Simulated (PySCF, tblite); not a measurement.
# C3H3Cl: deprotonation

Wanted: deprotonation for C3H3Cl (`C#CCCl`).

Computed with tblite 0.8.0 and PySCF 2.14.0 and routines of our own; the level stands in each step. Atoms count from 0.

## Step 1: The system as given

7 atoms, charge 0, multiplicity 1; geometry from: start built from the parent or by distance geometry.

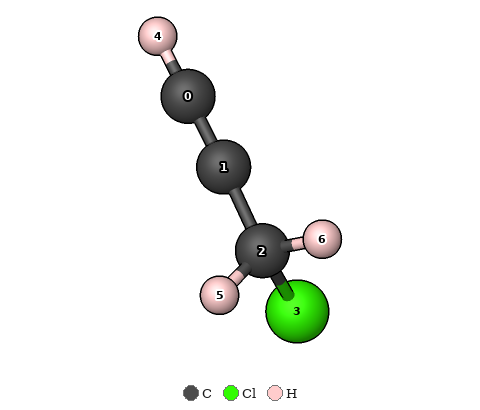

The starting geometry (carbon dark grey, chlorine green, hydrogen pink).

## Step 2: Optimising the geometry with GFN2-xTB

The job: settings as JSON, then the geometry in Å.

```
{"job": {"kind": "relax", "xc": "GFN2-xTB", "basis": "xTB"}, "charge": 0, "multiplicity": 1}
C      1.628000    -0.287100    -0.511100
C      0.498100    -0.131900    -0.051900
C     -0.805300     0.042300     0.541100
Cl    -1.658100     1.452400    -0.218700
H      2.590200    -0.415200    -0.900900
H     -0.818000     0.207700     1.629000
H     -1.428300    -0.858300     0.357900
```

Launch:

```bash
$ OMP_NUM_THREADS=1 python redox_run.py task.json out
```

One launch serves the whole session: the jobs run in the order shown.

What it wrote:

```text
step      E/eV     max force
  0    -337.90490    3.430
  1    -337.68092    9.331
  2    -337.96656    0.603
  3    -337.97535    0.378
  4    -337.99117    0.339
  5    -337.99288    0.163
  6    -337.99463    0.099
  7    -337.99498    0.085
  8    -337.99516    0.035
  9    -337.99526    0.036
 10    -337.99540    0.056
 11    -337.99554    0.050
 12    -337.99568    0.036
 13    -337.99581    0.042
 14    -337.99593    0.047
 15    -337.99606    0.044
 16    -337.99616    0.036
 17    -337.99622    0.021
 18    -337.99625    0.013
 19    -337.99626    0.013
 20    -337.99628    0.017
 21    -337.99630    0.016
 22    -337.99630    0.006
```

Step by step: (the energy doesn't fall at every step)

| step | energy from step 0 (eV) | largest force (eV/Å) |
| --- | --- | --- |
| 0 | 0.0000 | 3.4299 |
| 1 | 0.2240 | 9.3309 |
| 2 | -0.0617 | 0.6027 |
| 3 | -0.0704 | 0.3778 |
| 4 | -0.0863 | 0.3392 |
| 5 | -0.0880 | 0.1628 |
| 6 | -0.0897 | 0.0987 |
| 7 | -0.0901 | 0.0851 |
| 8 | -0.0903 | 0.0347 |
| 9 | -0.0904 | 0.0359 |
| 10 | -0.0905 | 0.0556 |
| 11 | -0.0906 | 0.0504 |
| 12 | -0.0908 | 0.0363 |
| 13 | -0.0909 | 0.0418 |
| 14 | -0.0910 | 0.0473 |
| 15 | -0.0912 | 0.0443 |
| 16 | -0.0913 | 0.0364 |
| 17 | -0.0913 | 0.0214 |
| 18 | -0.0913 | 0.0127 |
| 19 | -0.0914 | 0.0135 |
| 20 | -0.0914 | 0.0171 |
| 21 | -0.0914 | 0.0157 |
| 22 | -0.0914 | 0.0064 |

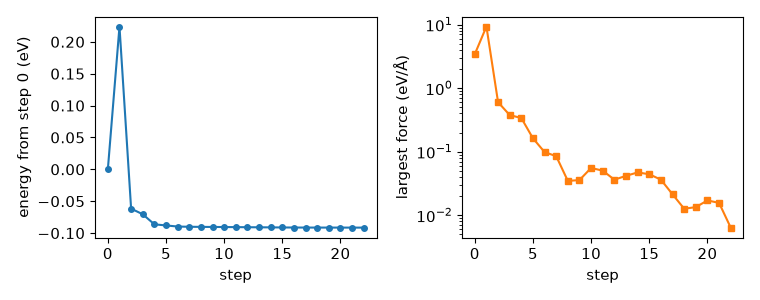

Energy and largest force along the relaxation.

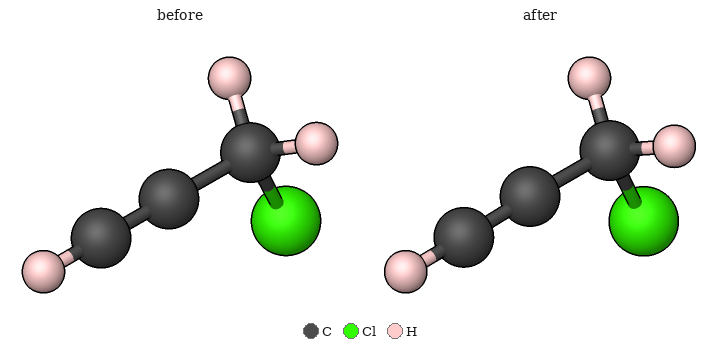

The geometry before (left) and after (right).

Close pairs (by a distance rule), those that changed most:

| bond | before (Å) | after (Å) | change (Å) |
| --- | --- | --- | --- |
| C0–C1 | 1.229 | 1.197 | -0.032 |
| C2–H6 | 1.110 | 1.091 | -0.019 |
| C2–H5 | 1.100 | 1.091 | -0.010 |
| C2–Cl3 | 1.815 | 1.805 | -0.009 |
| C1–C2 | 1.443 | 1.439 | -0.004 |
| C0–H4 | 1.046 | 1.049 | +0.003 |

The end geometry stands in the next job.

## Step 3: Harmonic vibrations with GFN2-xTB

The job: settings as JSON, then the geometry in Å.

```
{"job": {"kind": "ir", "xc": "GFN2-xTB", "basis": "xTB"}, "charge": 0, "multiplicity": 1}
C      1.594599    -0.270495    -0.493797
C      0.504278    -0.160968    -0.011780
C     -0.813403     0.018550     0.537086
Cl    -1.621480     1.438517    -0.230696
H      2.553562    -0.388095    -0.902008
H     -0.767625     0.222117     1.607868
H     -1.443264    -0.849818     0.338763
```

What it wrote:

```text
mode    cm-1     km/mol
  1     158.6      0.27
  2     288.8      1.25
  3     424.9      1.05
  4     635.6     24.37
  5     641.0     27.82
  6     723.1      1.92
  7     893.9      0.60
  8    1002.0      0.59
  9    1111.2      0.32
 10    1204.7     13.71
 11    1396.6      3.91
 12    2286.5      1.87
 13    2960.9      0.56
 14    2964.3      1.83
 15    3400.0      9.55
ZPE 120.178  H(298)-E 135.010  G(298)-E 47.663 kJ/mol  S 292.96 J/(mol K)
```

The strongest bands and the atoms that carry them (share of the mass-weighted mode):

| cm⁻¹ | km/mol | atoms |
| --- | --- | --- |
| 636 | 24.4 | H4 52 %, C2 23 %, Cl3 13 % |
| 641 | 27.8 | H4 82 %, C0 12 % |
| 723 | 1.9 | C2 44 %, H4 33 %, Cl3 10 % |
| 1205 | 13.7 | H5 40 %, H6 40 %, C2 18 % |
| 1397 | 3.9 | H5 45 %, H6 45 %, C2 10 % |
| 2286 | 1.9 | C1 59 %, C0 31 % |
| 2964 | 1.8 | H5 51 %, H6 45 % |
| 3400 | 9.6 | H4 86 %, C0 13 % |

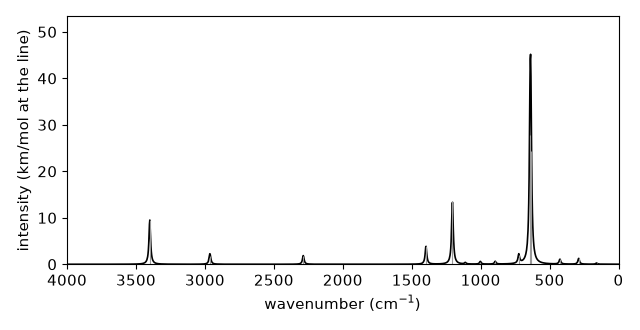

The infrared spectrum from these modes, unscaled. Lines are broadened to a width of 14 cm⁻¹ (Lorentzian).

## Step 4: Optimising the geometry at PBE0-D3(BJ)/ma-def2-SVP

The job, as its differences from that of step 3:

```diff
@@ -1,2 +1,2 @@
-{"job": {"kind": "ir", "xc": "GFN2-xTB", "basis": "xTB"}, "charge": 0, "multiplicity": 1}
+{"job": {"xc": "PBE0", "basis": "ma-def2-SVP", "d3": "d3bj", "grid": 1, "kind": "geom"}, "charge": 0, "multiplicity": 1}
 C      1.594599    -0.270495    -0.493797
```

What it wrote:

```text
step   0  E = -575.72915291  max force = 0.019749
step   1  E = -575.73051368  max force = 0.003350
step   2  E = -575.73053438  max force = 0.000252
step   3  E = -575.73053486  max force = 0.000099
optimisation converged
```

Wall time 8.1 s (1 thread of Arm Neoverse V1, shared host).

Step by step:

| step | energy from step 0 (eV) | largest force component (eV/Å) |
| --- | --- | --- |
| 0 | 0.0000 | 1.0155 |
| 1 | -0.0370 | 0.1723 |
| 2 | -0.0376 | 0.0130 |
| 3 | -0.0376 | 0.0051 |

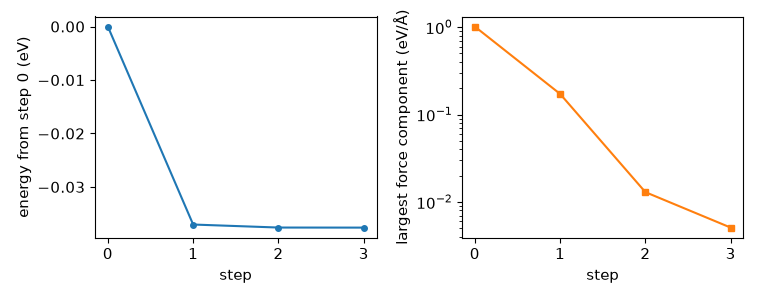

Energy and largest force along the relaxation.

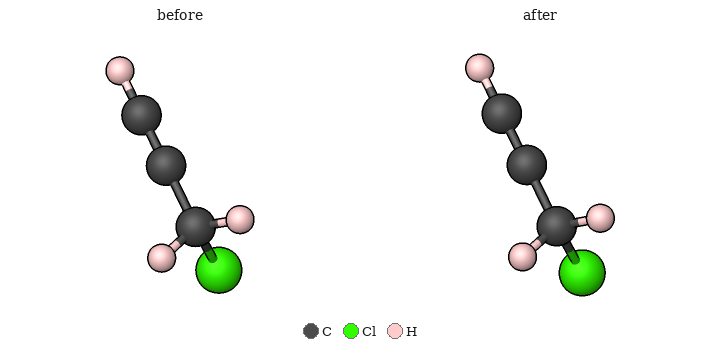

Before and after, at one scale.

Distances of close pairs at the start and the end, largest changes first:

| bond | before (Å) | after (Å) | change (Å) |
| --- | --- | --- | --- |
| C0–H4 | 1.049 | 1.075 | +0.026 |
| C0–C1 | 1.197 | 1.211 | +0.014 |
| C1–C2 | 1.439 | 1.447 | +0.008 |
| C2–H6 | 1.091 | 1.099 | +0.008 |
| C2–H5 | 1.091 | 1.099 | +0.008 |
| C2–Cl3 | 1.805 | 1.799 | -0.006 |

The end geometry stands in the next job.

| at the end point | value |
| --- | --- |
| point group (found at 0.08 Å tolerance) | Cs |
| rotational constants (GHz, main isotopes) | 24.500, 3.045, 2.755 |
| dipole moment (D) | 1.87 |

## Step 5: Harmonic vibrations (C3H3Cl): PBE0-D3(BJ)/ma-def2-SVP

The job: settings as JSON, then the geometry in Å.

```
{"job": {"xc": "PBE0", "basis": "ma-def2-SVP", "d3": "d3bj", "grid": 2, "kind": "hessian"}, "charge": 0, "multiplicity": 1}
C      1.615489    -0.263570    -0.504533
C      0.507402    -0.126304    -0.036541
C     -0.815506     0.028582     0.529305
Cl    -1.712064     1.415968    -0.183329
H      2.598729    -0.382912    -0.922215
H     -0.762867     0.209107     1.612028
H     -1.427292    -0.867039     0.352495
```

What it wrote:

```text
coarse grid: 6744 points
cycle   1  E = -575.6407514434  dE =  3.565e-01  |g| = 3.062e-01  |ddm| = 4.459e+00
cycle   2  E = -575.6362737332  dE =  4.478e-03  |g| = 3.401e-01  |ddm| = 1.260e+00
cycle   3  E = -575.6636002260  dE = -2.733e-02  |g| = 1.084e-01  |ddm| = 6.058e-01
cycle   4  E = -575.6663385204  dE = -2.738e-03  |g| = 3.933e-02  |ddm| = 1.223e-01
cycle   5  E = -575.6667069685  dE = -3.684e-04  |g| = 7.934e-03  |ddm| = 4.659e-02
cycle   6  E = -575.6667223389  dE = -1.537e-05  |g| = 1.572e-03  |ddm| = 1.816e-02
cycle   7  E = -575.6667230746  dE = -7.358e-07  |g| = 3.812e-04  |ddm| = 4.606e-03
final grid: 61488 points
cycle   8  E = -575.7305395282  dE = -1.186e-05  |g| = 4.178e-03  |ddm| = 4.612e-02
cycle   9  E = -575.7305383665  dE =  1.162e-06  |g| = 4.743e-03  |ddm| = 1.573e-02
cycle  10  E = -575.7305441083  dE = -5.742e-06  |g| = 1.262e-03  |ddm| = 7.996e-03
cycle  11  E = -575.7305444996  dE = -3.913e-07  |g| = 2.780e-04  |ddm| = 1.646e-03
cycle  12  E = -575.7305445197  dE = -2.007e-08  |g| = 4.308e-05  |ddm| = 3.893e-04
cycle  13  E = -575.7305445201  dE = -4.470e-10  |g| = 1.081e-05  |ddm| = 8.863e-05
cycle  14  E = -575.7305445202  dE = -2.933e-11  |g| = 1.910e-06  |ddm| = 3.746e-05
converged SCF energy = -575.7305445202

mode    cm-1
  1     181.7
  2     336.1
  3     471.1
  4     692.2
  5     727.8
  6     738.2
  7     908.1
  8     996.0
  9    1177.5
 10    1275.2
 11    1439.3
 12    2249.0
 13    3105.8
 14    3173.7
 15    3478.2
ZPE 125.309  H(298)-E 139.573  G(298)-E 53.297 kJ/mol  S 289.37 J/(mol K)
```

Wall time 57 s (1 thread of Arm Neoverse V1, shared host); peak memory 1.3 GiB.

Zero-point energy 125.31 kJ/mol (xTB gave 120.18).

## Step 6: Single point (C3H3Cl): wB97X-D3(BJ)/ma-def2-TZVP

Geometry: PBE0-D3(BJ)/ma-def2-SVP.

The job, as its differences from that of step 5:

```diff
@@ -1,2 +1,2 @@
-{"job": {"xc": "PBE0", "basis": "ma-def2-SVP", "d3": "d3bj", "grid": 2, "kind": "hessian"}, "charge": 0, "multiplicity": 1}
+{"job": {"kind": "sp", "xc": "wB97X", "basis": "ma-def2-TZVP", "d3": "d3bj", "grid": 2}, "charge": 0, "multiplicity": 1}
 C      1.615489    -0.263570    -0.504533
```

What it wrote:

```text
coarse grid: 6744 points
cycle   1  E = -576.3260479982  dE =  4.767e-01  |g| = 4.062e-01  |ddm| = 2.249e+00
cycle   2  E = -576.3424006444  dE = -1.635e-02  |g| = 3.736e-01  |ddm| = 9.755e-01
cycle   3  E = -576.3726699129  dE = -3.027e-02  |g| = 6.265e-02  |ddm| = 4.644e-01
cycle   4  E = -576.3733548717  dE = -6.850e-04  |g| = 4.029e-02  |ddm| = 8.899e-02
cycle   5  E = -576.3737460821  dE = -3.912e-04  |g| = 5.084e-03  |ddm| = 5.222e-02
cycle   6  E = -576.3737581703  dE = -1.209e-05  |g| = 1.271e-03  |ddm| = 1.810e-02
cycle   7  E = -576.3737591292  dE = -9.589e-07  |g| = 4.709e-04  |ddm| = 4.835e-03
final grid: 61488 points
cycle   8  E = -576.3619745565  dE = -2.702e-05  |g| = 4.574e-03  |ddm| = 1.165e-01
cycle   9  E = -576.3619758937  dE = -1.337e-06  |g| = 2.087e-03  |ddm| = 6.833e-03
cycle  10  E = -576.3619763209  dE = -4.272e-07  |g| = 1.699e-04  |ddm| = 1.839e-03
cycle  11  E = -576.3619763295  dE = -8.530e-09  |g| = 6.494e-05  |ddm| = 3.824e-04
converged SCF energy = -576.3619763295
```

It took 4.1 s on 1 thread of Arm Neoverse V1, shared host; peak memory 0.58 GiB.

## Step 7: Relaxing the molecule with GFN2-xTB

This step treats C₃H₂Cl−, `[CH-]=C=CCl`.

The job: settings as JSON, then the geometry in Å.

```
{"job": {"kind": "relax", "xc": "GFN2-xTB", "basis": "xTB"}, "charge": -1, "multiplicity": 1}
C      1.631700    -0.269700    -0.509800
C      0.496700    -0.117600    -0.059600
C     -0.798100     0.021000     0.532500
Cl    -1.714600     1.430600    -0.203900
H      2.595500    -0.386800    -0.910900
H     -1.438300    -0.868800     0.343700
```

What it wrote:

```text
step      E/eV     max force
  0    -328.24546    1.927
  1    -328.25762    2.602
  2    -328.29462    0.688
  3    -328.30401    0.441
  4    -328.31059    0.291
  5    -328.31456    0.252
  6    -328.31843    0.179
  7    -328.32012    0.150
  8    -328.32129    0.154
  9    -328.32294    0.178
 10    -328.32480    0.178
 11    -328.32620    0.122
 12    -328.32673    0.050
 13    -328.32685    0.035
 14    -328.32694    0.035
 15    -328.32705    0.035
 16    -328.32712    0.022
 17    -328.32716    0.017
 18    -328.32718    0.017
 19    -328.32720    0.019
 20    -328.32724    0.022
 21    -328.32728    0.024
 22    -328.32732    0.029
 23    -328.32739    0.034
 24    -328.32748    0.032
 25    -328.32755    0.034
 26    -328.32760    0.032
 27    -328.32767    0.033
 28    -328.32780    0.062
 29    -328.32807    0.125
 30    -328.32846    0.176
 31    -328.32925    0.177
 32    -328.33033    0.112
 33    -328.33084    0.141
 34    -328.33159    0.202
 35    -328.33257    0.145
 36    -328.33428    0.110
 37    -328.33576    0.105
 38    -328.33780    0.144
 39    -328.33883    0.194
 40    -328.33959    0.083
 41    -328.34007    0.055
 42    -328.34038    0.070
 43    -328.34051    0.032
 44    -328.34054    0.020
 45    -328.34055    0.010
```

Along the way: (not every step is listed)

| step | energy from step 0 (eV) | largest force (eV/Å) |
| --- | --- | --- |
| 0 | 0.0000 | 1.9269 |
| 1 | -0.0122 | 2.6016 |
| 2 | -0.0492 | 0.6878 |
| 3 | -0.0586 | 0.4409 |
| 4 | -0.0651 | 0.2913 |
| 5 | -0.0691 | 0.2516 |
| 6 | -0.0730 | 0.1790 |
| 7 | -0.0747 | 0.1500 |
| 8 | -0.0758 | 0.1539 |
| 11 | -0.0807 | 0.1221 |
| 14 | -0.0815 | 0.0353 |
| 17 | -0.0817 | 0.0175 |
| 20 | -0.0818 | 0.0220 |
| 23 | -0.0819 | 0.0336 |
| 26 | -0.0821 | 0.0323 |
| 29 | -0.0826 | 0.1253 |
| 32 | -0.0849 | 0.1120 |
| 35 | -0.0871 | 0.1453 |
| 38 | -0.0923 | 0.1442 |
| 40 | -0.0941 | 0.0832 |
| 41 | -0.0946 | 0.0549 |
| 42 | -0.0949 | 0.0699 |
| 43 | -0.0951 | 0.0323 |
| 44 | -0.0951 | 0.0203 |
| 45 | -0.0951 | 0.0096 |

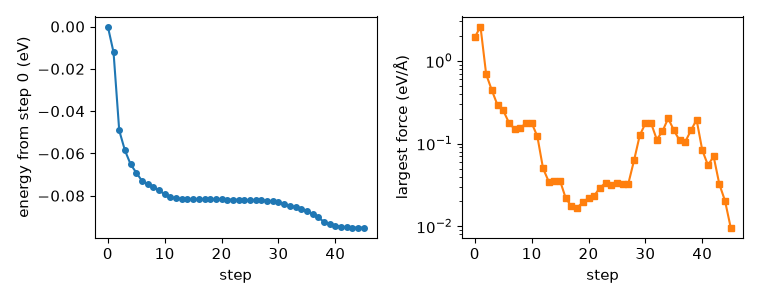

Energy and largest force along the relaxation.

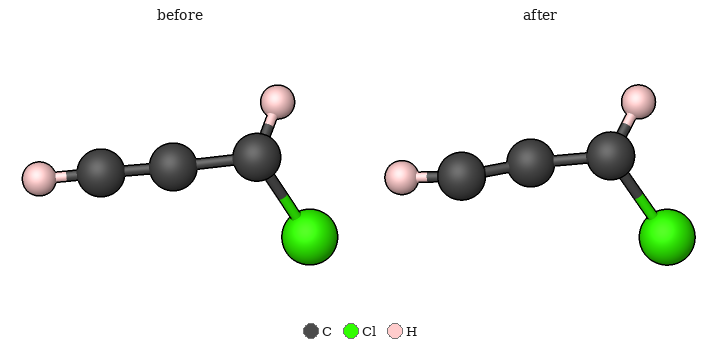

The geometry before (left) and after (right).

Close pairs (by a distance rule), those that changed most:

| bond | before (Å) | after (Å) | change (Å) |
| --- | --- | --- | --- |
| C1–C2 | 1.430 | 1.375 | -0.055 |
| C2–H5 | 1.112 | 1.093 | -0.019 |
| C2–Cl3 | 1.836 | 1.851 | +0.015 |
| C0–H4 | 1.050 | 1.062 | +0.011 |
| C0–C1 | 1.230 | 1.230 | -0.001 |

The next job starts from the end point, and lists it.

## Step 8: Infrared spectrum with GFN2-xTB

The job: settings as JSON, then the geometry in Å.

```
{"job": {"kind": "ir", "xc": "GFN2-xTB", "basis": "xTB"}, "charge": -1, "multiplicity": 1}
C      1.680595    -0.180443    -0.326966
C      0.458199    -0.192254    -0.192939
C     -0.742749    -0.015634     0.453658
Cl    -1.684304     1.439432    -0.196314
H      2.509872    -0.393256    -0.955290
H     -1.448610    -0.849138     0.409885
```

What it wrote:

```text
mode    cm-1     km/mol
  1     153.7     20.33
  2     265.3    178.54
  3     405.9     22.72
  4     469.4     63.37
  5     567.4     14.59
  6     689.4     13.53
  7     779.3     24.54
  8    1125.5     10.61
  9    1193.0     50.31
 10    2076.8    297.22
 11    2874.4    190.42
 12    3210.6    136.61
ZPE 82.606  H(298)-E 97.968  G(298)-E 9.995 kJ/mol  S 295.06 J/(mol K)
```

Which atoms move in the most intense modes:

| cm⁻¹ | km/mol | atoms |
| --- | --- | --- |
| 265 | 178.5 | C1 25 %, C0 25 %, H5 21 %, H4 19 % |
| 406 | 22.7 | C1 52 %, Cl3 29 %, C0 10 % |
| 469 | 63.4 | H4 45 %, C1 39 %, C2 12 % |
| 779 | 24.5 | H5 52 %, C2 25 %, C1 10 % |
| 1193 | 50.3 | H5 57 %, C2 31 % |
| 2077 | 297.2 | C1 61 %, C0 30 % |
| 2874 | 190.4 | H5 93 % |
| 3211 | 136.6 | H4 88 %, C0 11 % |

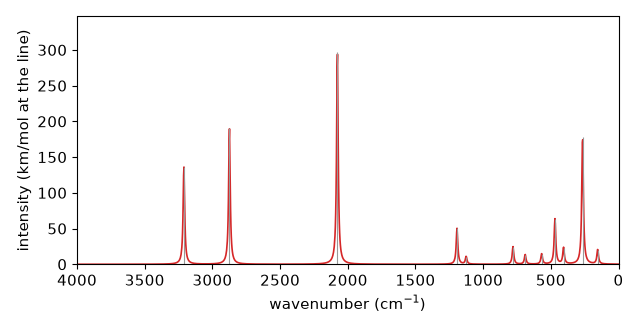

The infrared spectrum from these modes, unscaled. Lines are broadened to a width of 14 cm⁻¹ (Lorentzian).

## Step 9: Optimising the geometry at PBE0-D3(BJ)/ma-def2-SVP

This step treats C₃H₂Cl−, `[CH-]=C=CCl`.

The job, as its differences from that of step 8:

```diff
@@ -1,2 +1,2 @@
-{"job": {"kind": "ir", "xc": "GFN2-xTB", "basis": "xTB"}, "charge": -1, "multiplicity": 1}
+{"job": {"xc": "PBE0", "basis": "ma-def2-SVP", "d3": "d3bj", "grid": 1, "kind": "geom"}, "charge": -1, "multiplicity": 1}
 C      1.680595    -0.180443    -0.326966
```

What it wrote:

```text
step   0  E = -575.12048463  max force = 0.039739
step   1  E = -575.12915362  max force = 0.006978
step   2  E = -575.12994975  max force = 0.008915
step   3  E = -575.13257049  max force = 0.023235
step   4  E = -575.13375327  max force = 0.014664
step   5  E = -575.13422660  max force = 0.008423
step   6  E = -575.13428355  max force = 0.003129
step   7  E = -575.13432783  max force = 0.002068
step   8  E = -575.13434804  max force = 0.000807
step   9  E = -575.13434944  max force = 0.000115
optimisation converged
```

Wall time 17 s (1 thread of Arm Neoverse V1, shared host).

Step by step:

| step | energy from step 0 (eV) | largest force component (eV/Å) |
| --- | --- | --- |
| 0 | 0.0000 | 2.0435 |
| 1 | -0.2359 | 0.3588 |
| 2 | -0.2576 | 0.4584 |
| 3 | -0.3289 | 1.1948 |
| 4 | -0.3611 | 0.7541 |
| 5 | -0.3739 | 0.4331 |
| 6 | -0.3755 | 0.1609 |
| 7 | -0.3767 | 0.1063 |
| 8 | -0.3772 | 0.0415 |
| 9 | -0.3773 | 0.0059 |

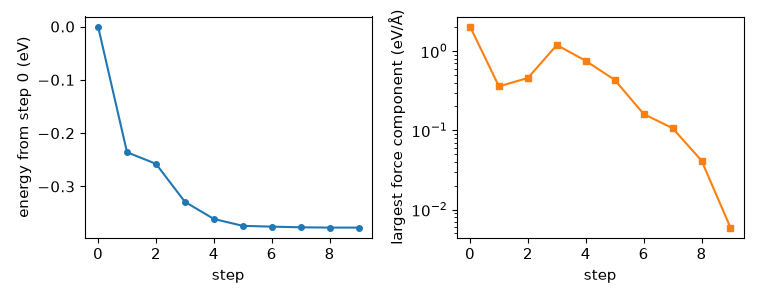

Energy and force, step by step.

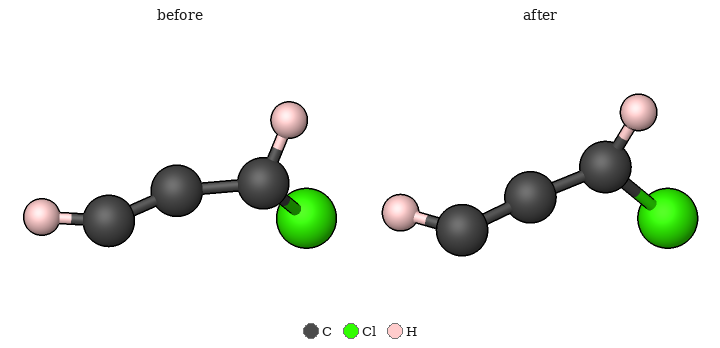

Before and after, at one scale.

Distances of close pairs at the start and the end, largest changes first:

| bond | before (Å) | after (Å) | change (Å) |
| --- | --- | --- | --- |
| C0–C1 | 1.230 | 1.287 | +0.057 |
| C2–Cl3 | 1.851 | 1.802 | -0.049 |
| C0–H4 | 1.062 | 1.101 | +0.039 |
| C1–C2 | 1.375 | 1.337 | -0.038 |
| C2–H5 | 1.093 | 1.090 | -0.003 |

The final coordinates are the input of the step that follows.

| at the end point | value |
| --- | --- |
| point group (found at 0.08 Å tolerance) | C1 |
| rotational constants (GHz, main isotopes) | 33.858, 2.902, 2.694 |

(Continued in part 2 of 3.)
